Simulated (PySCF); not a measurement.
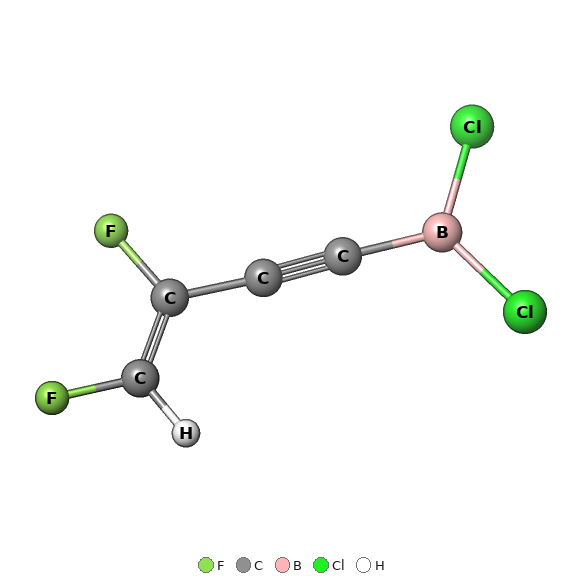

Computed geometry: GFN2-xTB optimisation. No frequency run is at hand to confirm it as a minimum. Properties computed with B3LYP/pcJ-1, gas phase (PySCF 2.14.0).

> What is the dipole moment?

1.71 D.

The geometry is semi-empirical. Around B such bond lengths and angles can be off by a tenth of an ångström or more and by several degrees, and values that hang on the shape move with them.

Time and hardware: the B3LYP/pcJ-1 indirect spin-spin coupling run behind this (10 atoms in its input) took 1.7 min of wall time on one thread of Arm Neoverse N1, with a peak memory of 1 GiB. The host was shared with other jobs.
